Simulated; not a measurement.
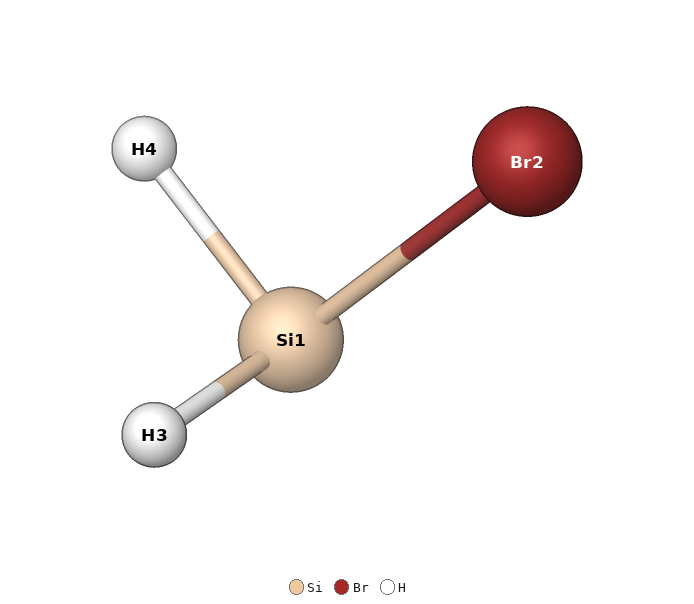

Atoms carry their numbers in the input. Charge −1, singlet. The computed structure is the end point of a PBE0-D4/def2-TZVPD optimisation. No frequency run is at hand to confirm it as a minimum.

List the bonds and their lengths.

```
   bond  length (Å)   order
Si1–Br2       2.436  single
 Si1–H3       1.538  single
 Si1–H4       1.538  single
```

The PBE0-D4/def2-TZVPD relaxation behind this (4 atoms in its input) took 10 s of wall time on 2 threads of Intel Xeon 6975P-C. The host was shared, so the time is rough. The program was a development build.
